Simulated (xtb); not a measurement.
# A workflow on doublet C2H6BN+

We compute a structure relaxation (doublet C2H6BN+, GFN1-xTB), then the harmonic vibrations (doublet C2H6BN+, GFN1-xTB) of C2H6BN. 

The results are computed with xtb 6.7.1.

2 further runs of the same task are left out: 1 that didn't finish, 1 set aside as unsound or not needed.

## (1) The molecule

The species is C2H6BN+ (10 atoms), meant as a doublet with charge +1. As SMILES of the parent species, `[H]B([H])([H])<-[C-]#[N+]C`. The coordinates come from a GFN2-xTB relaxation. That shape belongs to the parent species and isn't relaxed for this state. The run starts from this shape.

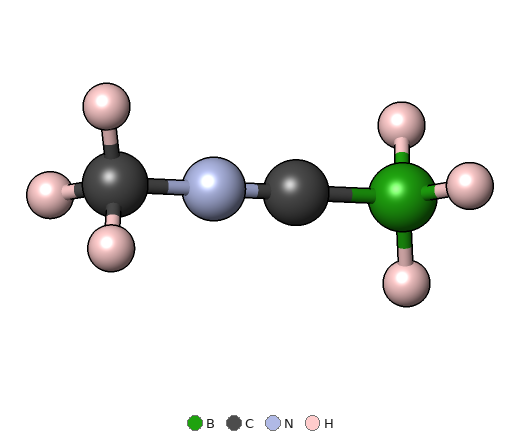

Viewed from a chosen angle; boron green, carbon dark grey, nitrogen light blue, hydrogen pink.

## (2) A geometry optimisation at GFN1-xTB (run 1)

File detailed.inp:

```
$scc
   broydamp=0.6
$end
```

File coord:

```
$coord
      0.001020452107      0.010809233433     -3.883387186106  b
      0.002626719313      0.000548020576     -1.034379388836  c
      0.005744767419     -0.006519555130      1.168738916297  n
     -0.001020452107     -0.010355699163      3.800711668154  c
     -1.946871442634     -0.030500179651      4.487192477446  h
      0.952365275028      1.682083018052      4.497283614952  h
      0.985133126029     -1.685994751130      4.492162457154  h
      2.164662378498      0.016100466582     -4.511947889679  h
     -1.084249261265      1.886286823079     -4.500004820571  h
     -1.079430459647     -1.862438479386     -4.516369848811  h
$end
```

Started as:

```
$ xtb coord --gfn 1 --input detailed.inp --chrg 1 -u 1 -o tight --norestart > out.txt 2> xtb.err
```

The log of the run:

```text
* xtb version 6.7.1
[...]
          :  # basis functions                  28          :
[...]
          :  # electrons                        21          :
[...]
          :  Hamiltonian                  GFN1-xTB          :
[...]
          :  net charge                          1          :
          :  unpaired electrons                  1          :
[...]
   *** convergence criteria satisfied after 14 iterations ***
[...]
   *** GEOMETRY OPTIMIZATION CONVERGED AFTER 25 ITERATIONS ***
[...]
   *** convergence criteria satisfied after 3 iterations ***
[...]
         ::                     SUMMARY                     ::
         :::::::::::::::::::::::::::::::::::::::::::::::::::::
         :: total energy             -11.435364677615 Eh    ::
         :: gradient norm              0.000302752270 Eh/a0 ::
         :: HOMO-LUMO gap              4.479406819544 eV    ::
         ::.................................................::
         :: SCC energy               -11.637267112990 Eh    ::
         :: -> electrostatic           0.113773791654 Eh    ::
         :: repulsion energy           0.204225208296 Eh    ::
         :: dispersion energy         -0.002322772921 Eh    ::
         :: halogen bond corr.         0.000000000000 Eh    ::
         :: add. restraining           0.000000000000 Eh    ::
         :: total charge               1.000000000000 e     ::
         :::::::::::::::::::::::::::::::::::::::::::::::::::::
[...]
        11        1.0000           -0.6426194             -17.4866 (HOMO)
        12                         -0.4780042             -13.0072 (LUMO)
[...]
     #   Z sym  total        # sym  WBO       # sym  WBO       # sym  WBO
 ---------------------------------------------------------------------------
     1   5      3.435 --     2      1.039     8      0.805     9      0.797
                            10      0.703
     2   6      3.794 --     3      2.509     1      1.039
     3   7      3.640 --     2      2.509     4      0.954
     4   6      3.882 --     3      0.954     5      0.951     7      0.949
                             6      0.933
     5   1      0.988 --     4      0.951
     6   1      0.982 --     4      0.933
     7   1      0.988 --     4      0.949
     8   1      0.987 --     1      0.805
     9   1      0.985 --     1      0.797
    10   1      0.917 --     1      0.703
 ---------------------------------------------------------------------------
[...]
          | TOTAL ENERGY              -11.435364677615 Eh   |
          | GRADIENT NORM               0.000302752270 Eh/α |
          | HOMO-LUMO GAP               4.479406819544 eV   |
           -------------------------------------------------
[...]
```

Standard error:

```text
normal termination of xtb
```

Wall time 0.13 s (1 thread of Arm Neoverse V1, shared host).

Step by step:

| step | energy from the first frame kept (eV) |
| --- | --- |
| 0 | 0.0000 |
| 1 | -0.0820 |
| 2 | -0.0875 |
| 3 | -0.0877 |
| 4 | -0.0879 |
| 5 | -0.0868 |
| 6 | -0.0963 |
| 7 | -0.1159 |
| 8 | -0.1404 |
| 9 | -0.1767 |
| 10 | -0.2057 |
| 11 | -0.2162 |
| 12 | -0.2190 |
| 13 | -0.2202 |
| 14 | -0.2206 |
| 15 | -0.2211 |
| 16 | -0.2218 |
| 17 | -0.2221 |
| 18 | -0.2223 |
| 19 | -0.2224 |
| 20 | -0.2226 |
| 21 | -0.2227 |
| 22 | -0.2227 |
| 23 | -0.2228 |
| 24 | -0.2228 |

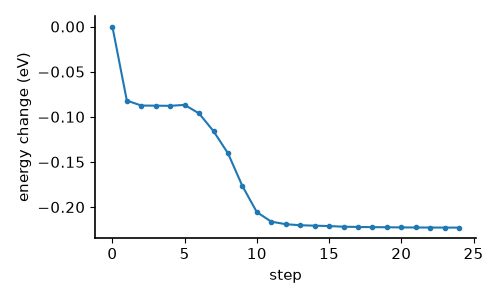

Energy along the run.

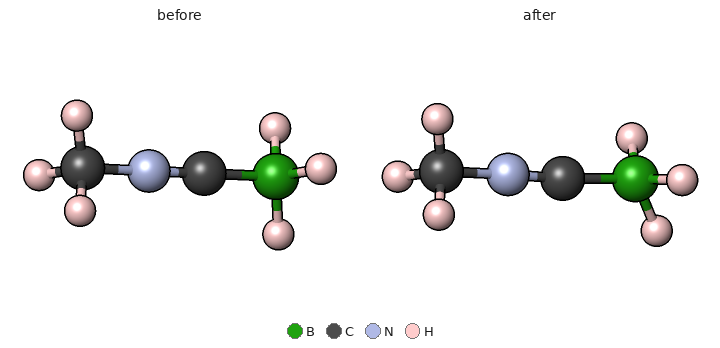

Before and after, at one scale.

After the run. Bond lengths: B1–C2 1.518 Å, C2–N3 1.159 Å, N3–C4 1.403 Å, C4–H5 1.092 Å, C4–H6 1.093 Å, C4–H7 1.092 Å, B1–H8 1.207 Å, B1–H9 1.210 Å, B1–H10 1.223 Å. Some angles: B1–C2–N3 176.3°, C2–N3–C4 178.6°, C2–B1–H8 108.4°, C2–B1–H9 108.1°, C2–B1–H10 122.0°, N3–C4–H5 109.3°, N3–C4–H6 108.4°, N3–C4–H7 109.2°, H8–B1–H9 126.7°, H8–B1–H10 96.6°.

## (3) Cation: vibrational wavenumbers at GFN1-xTB (run 2)

File xtb.inp:

```
$chrg 1
$spin 1
$scc
   broydamp=0.6
$end
```

File coord:

```
$coord
      0.039589762311      0.067595503478     -3.809234332976  b
     -0.017612247482     -0.034298529162     -0.942652082747  c
      0.008069130552      0.010336801902      1.247181447731  n
      0.008995096353      0.009524219668      3.898958529373  c
     -1.938178702461      0.053857194552      4.580318180868  h
      1.014027038474      1.693232402187      4.550838453324  h
      0.978613570899     -1.681270435818      4.577143440979  h
      2.192894886799     -0.238521231450     -4.498247375275  h
     -1.391764393526      1.715285506062     -4.490272731030  h
     -0.894634141920     -1.595741431418     -5.114052427507  h
$end
```

Started as:

```
$ xtb coord --input xtb.inp --hess --gfn1 --norestart > coord.out 2> xtb.err
```

The log of the run:

```text
* xtb version 6.7.1
[...]
[WARNING] Please study the warnings concerning your input carefully
-1- prog_main_parseArguments: The use of '--gfn1' is discouraged, please use '--gfn 1' next time
########################################################################
[...]
          :  # basis functions                  28          :
[...]
          :  # electrons                        21          :
[...]
          :  Hamiltonian                  GFN1-xTB          :
[...]
          :  net charge                          1          :
          :  unpaired electrons                  1          :
[...]
   *** convergence criteria satisfied after 11 iterations ***
[...]
         ::                     SUMMARY                     ::
         :::::::::::::::::::::::::::::::::::::::::::::::::::::
         :: total energy             -11.435364679445 Eh    ::
         :: gradient norm              0.000297793039 Eh/a0 ::
         :: HOMO-LUMO gap              4.479511964437 eV    ::
         ::.................................................::
         :: SCC energy               -11.637273415577 Eh    ::
         :: -> electrostatic           0.113773954873 Eh    ::
         :: repulsion energy           0.204231510471 Eh    ::
         :: dispersion energy         -0.002322774338 Eh    ::
         :: halogen bond corr.         0.000000000000 Eh    ::
         :: add. restraining           0.000000000000 Eh    ::
         :: total charge               1.000000000000 e     ::
         :::::::::::::::::::::::::::::::::::::::::::::::::::::
[...]
        11        1.0000           -0.6426197             -17.4866 (HOMO)
        12                         -0.4780014             -13.0071 (LUMO)
[...]
     #   Z sym  total        # sym  WBO       # sym  WBO       # sym  WBO
 ---------------------------------------------------------------------------
     1   5      3.435 --     2      1.039     8      0.805     9      0.797
                            10      0.703
     2   6      3.794 --     3      2.509     1      1.039
     3   7      3.640 --     2      2.509     4      0.954
     4   6      3.882 --     3      0.954     5      0.951     7      0.949
                             6      0.933
     5   1      0.988 --     4      0.951
     6   1      0.982 --     4      0.933
     7   1      0.988 --     4      0.949
     8   1      0.987 --     1      0.805
     9   1      0.985 --     1      0.797
    10   1      0.917 --     1      0.703
 ---------------------------------------------------------------------------
[...]
 projected vibrational frequencies (cm⁻¹)
Molecule has the following symmetry elements: (sigma)
It seems to be the Cs point group
eigval :       -0.00    -0.00     0.00     0.00     0.00     0.00
eigval :       11.01   167.06   169.99   283.01   324.85   333.11
eigval :      637.78   694.39   887.35   958.94  1006.98  1054.01
eigval :     1070.58  1094.70  1328.41  1369.06  1374.09  2140.25
eigval :     2276.50  2327.25  2369.87  2996.99  3046.16  3061.77
 reduced masses (amu)
[...]
         ::                  THERMODYNAMIC                  ::
         :::::::::::::::::::::::::::::::::::::::::::::::::::::
         :: total free energy         -11.393555448762 Eh   ::
         ::.................................................::
         :: total energy              -11.435364679458 Eh   ::
         :: zero point energy           0.070586996425 Eh   ::
         :: G(RRHO) w/o ZPVE           -0.028777765730 Eh   ::
         :: G(RRHO) contrib.            0.041809230696 Eh   ::
         :::::::::::::::::::::::::::::::::::::::::::::::::::::
[...]
          | TOTAL ENERGY              -11.435364679458 Eh   |
          | TOTAL ENTHALPY            -11.357144277318 Eh   |
          | TOTAL FREE ENERGY         -11.393555448762 Eh   |
          | GRADIENT NORM               0.000297772448 Eh/α |
[...]
```

Standard error:

```text
normal termination of xtb
```

Run time: 0.26 s. Hardware: 1 thread of Arm Neoverse V1, shared host.

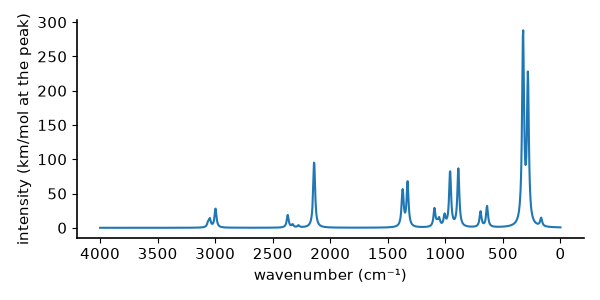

Harmonic infrared spectrum, unscaled, lines broadened by 10 cm⁻¹.

## (4) Outcome

| quantity | value |
| --- | --- |
| run 1, GFN1-xTB: total energy at the end | -11.43536 Eh |
| run 1, GFN1-xTB: HOMO energy (partly filled) | -17.49 eV |
| run 1, GFN1-xTB: LUMO energy | -13.01 eV |
| run 1, GFN1-xTB: dispersion energy | -6.10 kJ/mol |
| cation: total energy | -11.43536 Eh |
| cation: HOMO energy (partly filled) | -17.49 eV |
| cation: LUMO energy | -13.01 eV |
| cation: dispersion energy | -6.10 kJ/mol |
| cation: lowest harmonic wavenumber | 11 cm⁻¹ |
| cation: highest harmonic wavenumber | 3062 cm⁻¹ |
| cation: zero-point energy | 185.3 kJ/mol |

In words: The optimisation (run 1, GFN1-xTB) took 25 steps and changed the energy by -0.223 eV. Mulliken charges (run 1, GFN1-xTB) run from -0.04 on N3 to +0.22 on C2. All 24 modes (cation) are real, though the softest (11 cm⁻¹) is within numerical noise.
